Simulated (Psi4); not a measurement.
# CH5Si (SMILES C[SiH2]) at UHSE06/aug-cc-pVDZ

What is the vertical doublet–quartet gap of CH5Si at UHSE06/aug-cc-pVDZ? 

Program for the calculation: Psi4 1.11.

1 further run of the same task is left out (set aside as unsound or not needed).

## Step 1: The structure to begin with

CH5Si: 7 atoms, total charge 0, spin state doublet. SMILES: `C[SiH2]`. The coordinates come from a PBE0-D4/def2-TZVP relaxation.

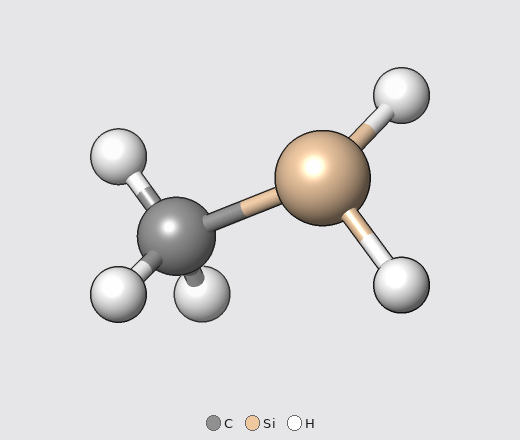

Viewed from a chosen angle; carbon grey, silicon light orange, hydrogen white.

## Step 2: Energy and gradient at UHSE06/aug-cc-pVDZ

ch5si.xyz

```xyz
7
CH5Si
C     -0.122600    -0.803200     0.095200
Si     0.176200     1.034800     0.314000
H     -0.204800    -1.054900    -0.966600
H      0.699200    -1.383300     0.519500
H     -1.047100    -1.107700     0.589500
H     -0.951500     1.846400    -0.225700
H      1.450600     1.468000    -0.326000
```

job.py

```python
import psi4

psi4.set_memory(2200000000)
psi4.set_num_threads(1)
psi4.set_output_file('ch5si.out', False)

with open('ch5si.xyz') as f:
    atoms = ''.join(f.readlines()[2:])
molecule = psi4.geometry('0 2\n' + atoms + 'symmetry c1')

psi4.set_options({
    'basis': 'aug-cc-pVDZ',
    'reference': 'uks',
    'puream': True,
    'e_convergence': 1e-09,
    'd_convergence': 1e-08,
    'scf_type': 'pk',
    'dft_radial_points': 99,
    'dft_spherical_points': 590,
    'maxiter': 100,
})

energy_value, wavefunction = psi4.gradient("hse06", return_wfn=True)
psi4.oeprop(wavefunction, "MULLIKEN_CHARGES", "MAYER_INDICES", "LOWDIN_CHARGES", title="HSE06")
print('gradient / Eh bohr^-1')
print(energy_value.np.round(6))
print(f'energy = {wavefunction.energy():.10f} Eh')
```

Started as:

```console
$ python job.py
```

ch5si.out:

```text
Psi4 1.11 release

gradient() will perform analytic gradient computation.

   => Loading Basis Set <=

    Name: AUG-CC-PVDZ
    Role: ORBITAL
    Keyword: BASIS

         ---------------------------------------------------------
                                   SCF
                              UKS Reference
                        1 Threads,   2098 MiB Core
         ---------------------------------------------------------

  ==> Geometry <==

    Molecular point group: c1
    Full point group: C1

    Geometry (in Angstrom), charge = 0, multiplicity = 2:

       Center              X                  Y                   Z               Mass
    ------------   -----------------  -----------------  -----------------  -----------------
         C           -0.198224469615    -1.227022422544    -0.116161320857    12.000000000000
         SI           0.100575530385     0.610977577456     0.102638679143    27.976926534650
         H           -0.280424469615    -1.478722422544    -1.177961320857     1.007825032230
         H            0.623575530385    -1.807122422544     0.308138679143     1.007825032230
         H           -1.122724469615    -1.531522422544     0.378138679143     1.007825032230
         H           -1.027124469615     1.422577577456    -0.437061320857     1.007825032230
         H            1.374975530385     1.044177577456    -0.537361320857     1.007825032230

  Running in c1 symmetry.

  Rotational constants: A =      2.43780  B =      0.39214  C =      0.37297 [cm^-1]
  Rotational constants: A =  73083.40454  B =  11756.09873  C =  11181.40583 [MHz]
  Nuclear repulsion =   55.683077117445883

  Charge       = 0
  Multiplicity = 2
  Electrons    = 25
  Nalpha       = 13
  Nbeta        = 12

  ==> Algorithm <==

  SCF Algorithm Type is PK.
  DIIS enabled.
  MOM disabled.
  Fractional occupation disabled.
  Guess Type is SAD.
  Energy threshold   = 1.00e-09
  Density threshold  = 1.00e-08
  Integral threshold = 1.00e-12

  ==> Primary Basis <==

  Basis Set: AUG-CC-PVDZ
    Blend: AUG-CC-PVDZ
    Number of shells: 45
    Number of basis functions: 95
    Number of Cartesian functions: 99
    Spherical Harmonics?: true
    Max angular momentum: 2

  ==> DFT Potential <==

   => LibXC <=

    Version 7.1.2

   => Composite Functional: HSE06 <=

    HSE06 Hyb-GGA Exchange-Correlation Functional

    Deriv               =              1
    GGA                 =           TRUE
    Meta                =          FALSE

    Exchange Hybrid     =           TRUE
    MP2 Hybrid          =          FALSE

   => Exchange Functionals <=

    1.0000   short-range part of the PBE (default w=0 gives PBEh) [omega = 0.1100]
    -0.2500   short-range part of the PBE (default w=0 gives PBEh) [omega = 0.1100]

   => Exact (HF) Exchange <=

    -0.2500            HF,LR [omega = 0.1100]
    0.2500               HF

   => Correlation Functionals <=

    1.0000   Perdew, Burke & Ernzerhof

   => LibXC Density Thresholds  <==

    XC_HYB_GGA_XC_HSE06:  1.00E-15

   => Molecular Quadrature <=

    Radial Scheme          =       TREUTLER
    Pruning Scheme         =           NONE
    Nuclear Scheme         =       TREUTLER

    Blocking Scheme        =         OCTREE
    BS radius alpha        =              1
    Pruning alpha          =              1
    Radial Points          =             99
    Spherical Points       =            590
    Total Points           =         393158
    Total Blocks           =           2796
    Max Points             =            256
    Max Functions          =             95
    Weights Tolerance      =       1.00E-15

  ==> Integral Setup <==

  Using in-core PK algorithm.
   Calculation information:
      Number of atoms:                   7
      Number of AO shells:              45
      Number of primitives:            113
      Number of atomic orbitals:        99
      Number of basis functions:        95

      Integral cutoff                 1.00e-12
      Number of threads:                 1

  Performing in-core PK
  Using 31197240 doubles for integral storage.
  We computed 536120 shell quartets total.
  Whereas there are 536130 unique shell quartets.

  Computing range-separated integrals for PK
  We computed 536120 wK shell quartets total.
  Whereas there are 536130 wK unique shell quartets.

  ==> DiskJK: Disk-Based J/K Matrices <==

    J tasked:                  Yes
    K tasked:                  Yes
    wK tasked:                 Yes
    Omega:               1.100E-01
    Memory [MiB]:              621
    Schwarz Cutoff:          1E-12

  Cached 50.0% of DFT collocation blocks in 0.530 [GiB].

  Minimum eigenvalue in the overlap matrix is 5.0865526833E-04.
  Reciprocal condition number of the overlap matrix is 5.1570932373E-05.
    Using symmetric orthogonalization.

  ==> Pre-Iterations <==

  SCF Guess: Superposition of Atomic Densities via on-the-fly atomic UHF (no occupation information).

   -------------------------
    Irrep   Nso     Nmo
   -------------------------
     A         95      95
   -------------------------
    Total      95      95
   -------------------------

  ==> Iterations <==

                        Total Energy        Delta E     RMS |[F,P]|

   @UKS iter SAD:  -329.86200033990542   -3.29862e+02   0.00000e+00
   @UKS iter   1:  -330.10216503577527   -2.40165e-01   7.74263e-03 ADIIS/DIIS
   @UKS iter   2:  -329.88143134168763    2.20734e-01   9.21472e-03 ADIIS/DIIS
   @UKS iter   3:  -330.39347314407587   -5.12042e-01   6.88291e-04 ADIIS/DIIS
   @UKS iter   4:  -330.39673736217730   -3.26422e-03   1.68022e-04 ADIIS/DIIS
   @UKS iter   5:  -330.39697735272398   -2.39991e-04   3.60181e-05 DIIS
   @UKS iter   6:  -330.39698576847064   -8.41575e-06   8.15984e-06 DIIS
   @UKS iter   7:  -330.39698630628232   -5.37812e-07   1.10039e-06 DIIS
   @UKS iter   8:  -330.39698632212196   -1.58396e-08   4.89916e-07 DIIS
   @UKS iter   9:  -330.39698632427474   -2.15277e-09   1.18380e-07 DIIS
   @UKS iter  10:  -330.39698632443469   -1.59957e-10   2.92567e-08 DIIS
   @UKS iter  11:  -330.39698632444600   -1.13118e-11   6.78698e-09 DIIS
  Energy and wave function converged.

  ==> Post-Iterations <==

   Electrons on quadrature grid:
      Nalpha   =   13.0000004592 ; deviation = 4.592e-07
      Nbeta    =   12.0000000600 ; deviation = 6.001e-08
      Ntotal   =   25.0000005192 ; deviation = 5.192e-07

   @Spin Contamination Metric:   2.432009078E-03
   @S^2 Expected:                7.500000000E-01
   @S^2 Observed:                7.524320091E-01
   @S   Expected:                5.000000000E-01
   @S   Observed:                5.000000000E-01

    Orbital Energies [Eh]
    ---------------------

    Alpha Occupied:

       1A    -66.258777     2A    -10.213618     3A     -5.320886
       4A     -3.658699     5A     -3.652830     6A     -3.652562
       7A     -0.714004     8A     -0.512388     9A     -0.414591
      10A     -0.412627    11A     -0.334602    12A     -0.330343
      13A     -0.202619

    Alpha Virtual:

      14A     -0.016001    15A      0.003621    16A      0.017989
      17A      0.018901    18A      0.030394    19A      0.033306
      20A      0.050615    21A      0.051148    22A      0.063391
[... 23 lines of this table left out ...]
      92A      2.261754    93A      2.501709    94A      2.604079
      95A      2.617020

    Beta Occupied:

       1A    -66.255526     2A    -10.213220     3A     -5.316240
       4A     -3.650158     5A     -3.649904     6A     -3.647349
       7A     -0.710432     8A     -0.490484     9A     -0.413071
      10A     -0.406394    11A     -0.328022    12A     -0.324510

    Beta Virtual:

      13A     -0.092300    14A     -0.010495    15A      0.011322
      16A      0.023243    17A      0.027285    18A      0.037192
      19A      0.048068    20A      0.055537    21A      0.065715
[... 24 lines of this table left out ...]
      94A      2.606823    95A      2.617925

    Final Occupation by Irrep:
              A
    DOCC [    12 ]
    SOCC [     1 ]
    NA   [    13 ]
    NB   [    12 ]

  @UKS Final Energy:  -330.39698632444600

   => Energetics <=

    Nuclear Repulsion Energy =             55.6830771174458832
    One-Electron Energy =                -565.6254408155424471
    Two-Electron Energy =                 201.1188465257838800
    DFT Exchange-Correlation Energy =     -21.5734691521332707
    Empirical Dispersion Energy =           0.0000000000000000
    VV10 Nonlocal Energy =                  0.0000000000000000
    Total Energy =                       -330.3969863244459475

  UHF NO Occupations:
  HONO-2 :   11  A 1.9998120
  HONO-1 :   12  A 1.9991934
  HONO-0 :   13  A 1.0000000
  LUNO+0 :   14  A 0.0008066
  LUNO+1 :   15  A 0.0001880
  LUNO+2 :   16  A 0.0001753
  LUNO+3 :   17  A 0.0000426

Computation Completed

Properties will be evaluated at   0.000000,   0.000000,   0.000000 [a0]

Properties computed using the SCF density matrix

 Multipole Moments:

 ------------------------------------------------------------------------------------
     Multipole            Electronic (a.u.)      Nuclear  (a.u.)        Total (a.u.)
 ------------------------------------------------------------------------------------

 L = 1.  Multiply by 2.5417464519 to convert [e a0] to [Debye]
 Dipole X            :          0.3447155           -0.4025339           -0.0578184
 Dipole Y            :          1.8370655           -2.1903070           -0.3532415
 Dipole Z            :          1.3171557           -1.3721925           -0.0550369
 Magnitude           :                                                    0.3621486

 ------------------------------------------------------------------------------------

	total time  =         31 seconds =       0.52 minutes

         ------------------------------------------------------------
                                   SCF GRAD
         ------------------------------------------------------------

  ==> Geometry <==

    Molecular point group: c1
    Full point group: C1

    Geometry (in Angstrom), charge = 0, multiplicity = 2:

       Center              X                  Y                   Z               Mass
    ------------   -----------------  -----------------  -----------------  -----------------
         C           -0.198224469615    -1.227022422544    -0.116161320857    12.000000000000
         SI           0.100575530385     0.610977577456     0.102638679143    27.976926534650
         H           -0.280424469615    -1.478722422544    -1.177961320857     1.007825032230
         H            0.623575530385    -1.807122422544     0.308138679143     1.007825032230
         H           -1.122724469615    -1.531522422544     0.378138679143     1.007825032230
         H           -1.027124469615     1.422577577456    -0.437061320857     1.007825032230
         H            1.374975530385     1.044177577456    -0.537361320857     1.007825032230

  Nuclear repulsion =   55.683077117445883

  ==> Basis Set <==

  Basis Set: AUG-CC-PVDZ
    Blend: AUG-CC-PVDZ
    Number of shells: 45
    Number of basis functions: 95
    Number of Cartesian functions: 99
    Spherical Harmonics?: true
    Max angular momentum: 2

  ==> DirectJKGrad: Integral-Direct SCF Gradients <==

    Gradient:                    1
    J tasked:                  Yes
    K tasked:                  Yes
    wK tasked:                 Yes
    Omega:               1.100E-01
    Integrals threads:           1
    Schwarz Cutoff:          1E-12

  ==> DFT Potential <==

   => LibXC <=

    Version 7.1.2

   => Composite Functional: HSE06 <=

    HSE06 Hyb-GGA Exchange-Correlation Functional

    Deriv               =              1
    GGA                 =           TRUE
    Meta                =          FALSE

    Exchange Hybrid     =           TRUE
    MP2 Hybrid          =          FALSE

   => Exchange Functionals <=

    1.0000   short-range part of the PBE (default w=0 gives PBEh) [omega = 0.1100]
    -0.2500   short-range part of the PBE (default w=0 gives PBEh) [omega = 0.1100]

   => Exact (HF) Exchange <=

    -0.2500            HF,LR [omega = 0.1100]
    0.2500               HF

   => Correlation Functionals <=

    1.0000   Perdew, Burke & Ernzerhof

   => LibXC Density Thresholds  <==

    XC_HYB_GGA_XC_HSE06:  1.00E-15

   => Molecular Quadrature <=

    Radial Scheme          =       TREUTLER
    Pruning Scheme         =           NONE
    Nuclear Scheme         =       TREUTLER

    Blocking Scheme        =         OCTREE
    BS radius alpha        =              1
    Pruning alpha          =              1
    Radial Points          =             99
    Spherical Points       =            590
    Total Points           =         393158
    Total Blocks           =           2796
    Max Points             =            256
    Max Functions          =             95
    Weights Tolerance      =       1.00E-15

  -Total Gradient:
     Atom            X                  Y                   Z
    ------   -----------------  -----------------  -----------------
       1        0.000084432342     0.000904605439    -0.000264740912
       2       -0.000436028280    -0.002183840658    -0.003161494008
       3        0.000336229357     0.001043986746     0.004113783790
       4       -0.003127364464     0.002445802089    -0.001589369970
       5        0.003628903921     0.001395624710    -0.001878144520
       6        0.003078227400    -0.002323293645     0.001244189918
       7       -0.003565251360    -0.001287324615     0.001533017434

	total time  =          9 seconds =       0.15 minutes

Properties will be evaluated at   0.000000,   0.000000,   0.000000 [a0]

Properties computed using the HSE06 density matrix

  Mulliken Charges: (a.u.)
   Center  Symbol    Alpha    Beta     Spin     Total
       1     C     2.79885  2.79199  0.00687  0.40916
       2    SI     7.50704  6.55869  0.94834 -0.06573
       3     H     0.62305  0.60508  0.01798 -0.22813
       4     H     0.61206  0.61575 -0.00369 -0.22781
       5     H     0.61219  0.61588 -0.00370 -0.22807
       6     H     0.42344  0.40637  0.01707  0.17020
       7     H     0.42337  0.40624  0.01713  0.17039

   Total alpha = 13.00000, Total beta = 12.00000, Total charge =  0.00000

  Lowdin Charges: (a.u.)
   Center  Symbol    Alpha    Beta     Spin     Total
       1     C     3.10643  3.00607  0.10036 -0.11250
       2    SI     7.01542  6.28185  0.73357  0.70273
       3     H     0.55385  0.52817  0.02568 -0.08202
       4     H     0.54429  0.54241  0.00188 -0.08670
       5     H     0.54429  0.54244  0.00185 -0.08674
       6     H     0.61784  0.54952  0.06832 -0.16736
       7     H     0.61787  0.54954  0.06833 -0.16741

  Total alpha = 13.00000, Total beta = 12.00000, Total charge =  0.00000

  Mayer Bond Indices:

  Total Bond Index:
  Irrep: 1 Size: 7 x 7

                 1                   2                   3                   4                   5

    1     0.00000000000000     0.93062473762660     0.97373339287647     0.98357835132346     0.98353755461088
    2     0.93062473762660     0.00000000000000    -0.02760687202939    -0.07203259474799    -0.07202171581163
    3     0.97373339287647    -0.02760687202939     0.00000000000000    -0.03628067421372    -0.03631759641955
    4     0.98357835132346    -0.07203259474799    -0.03628067421372     0.00000000000000    -0.03116304420747
    5     0.98353755461088    -0.07202171581163    -0.03631759641955    -0.03116304420747     0.00000000000000
    6     0.02405963107688     0.91035465674344     0.00554297853788    -0.00239928133936     0.00665603023250
    7     0.02408291328871     0.91022813283710     0.00550982697247     0.00666275226087    -0.00239743281256

                 6                   7

    1     0.02405963107688     0.02408291328871
    2     0.91035465674344     0.91022813283710
    3     0.00554297853788     0.00550982697247
    4    -0.00239928133936     0.00666275226087
    5     0.00665603023250    -0.00239743281256
    6     0.00000000000000     0.01754045016035
    7     0.01754045016035     0.00000000000000

  Alpha Contribution:
  Irrep: 1 Size: 7 x 7

                 1                   2                   3                   4                   5

    1     0.00000000000000     0.48231709153563     0.48354191803931     0.49045576023488     0.49043421361340
    2     0.48231709153563     0.00000000000000    -0.02237668851962    -0.03671106595624    -0.03667776535036
    3     0.48354191803931    -0.02237668851962     0.00000000000000    -0.01997608984825    -0.01997906269031
    4     0.49045576023488    -0.03671106595624    -0.01997608984825     0.00000000000000    -0.01468462961063
    5     0.49043421361340    -0.03667776535036    -0.01997906269031    -0.01468462961063     0.00000000000000
    6     0.01008707833682     0.46400087744648     0.00169998574436    -0.00077653577390     0.00325128897568
    7     0.01009959414357     0.46395384315582     0.00168511566012     0.00326195337828    -0.00077669261286

                 6                   7

    1     0.01008707833682     0.01009959414357
    2     0.46400087744648     0.46395384315582
    3     0.00169998574436     0.00168511566012
    4    -0.00077653577390     0.00326195337828
    5     0.00325128897568    -0.00077669261286
    6     0.00000000000000     0.00798764465666
    7     0.00798764465666     0.00000000000000

  Beta Contribution:
  Irrep: 1 Size: 7 x 7

                 1                   2                   3                   4                   5

    1     0.00000000000000     0.44830764609097     0.49019147483716     0.49312259108858     0.49310334099747
    2     0.44830764609097     0.00000000000000    -0.00523018350977    -0.03532152879175    -0.03534395046127
    3     0.49019147483716    -0.00523018350977     0.00000000000000    -0.01630458436547    -0.01633853372925
    4     0.49312259108858    -0.03532152879175    -0.01630458436547     0.00000000000000    -0.01647841459685
    5     0.49310334099747    -0.03534395046127    -0.01633853372925    -0.01647841459685     0.00000000000000
    6     0.01397255274006     0.44635377929696     0.00384299279352    -0.00162274556546     0.00340474125682
    7     0.01398331914515     0.44627428968129     0.00382471131234     0.00340079888259    -0.00162074019969

                 6                   7

    1     0.01397255274006     0.01398331914515
    2     0.44635377929696     0.44627428968129
    3     0.00384299279352     0.00382471131234
    4    -0.00162274556546     0.00340079888259
    5     0.00340474125682    -0.00162074019969
    6     0.00000000000000     0.00955280550369
    7     0.00955280550369     0.00000000000000

  Atomic Valences:

 #  #
 Irrep: 1
      1:    3.919616580802990
      2:    2.579546344618126
      3:    0.884581055724156
      4:    0.848365509075789
      5:    0.848293795592156
      6:    0.961754465411687
      7:    0.961626642706943
```

The script printed:

```text
gradient / Eh bohr^-1
[[ 8.400e-05  9.050e-04 -2.650e-04]
 [-4.360e-04 -2.184e-03 -3.161e-03]
 [ 3.360e-04  1.044e-03  4.114e-03]
 [-3.127e-03  2.446e-03 -1.589e-03]
 [ 3.629e-03  1.396e-03 -1.878e-03]
 [ 3.078e-03 -2.323e-03  1.244e-03]
 [-3.565e-03 -1.287e-03  1.533e-03]]
energy = -330.3969863244 Eh
```

Run time: 41 s. Hardware: 1 thread of AMD EPYC 9R45 (Zen 5), shared host; peak memory 1.1 GiB.

(Continued in part 2 of 2.)
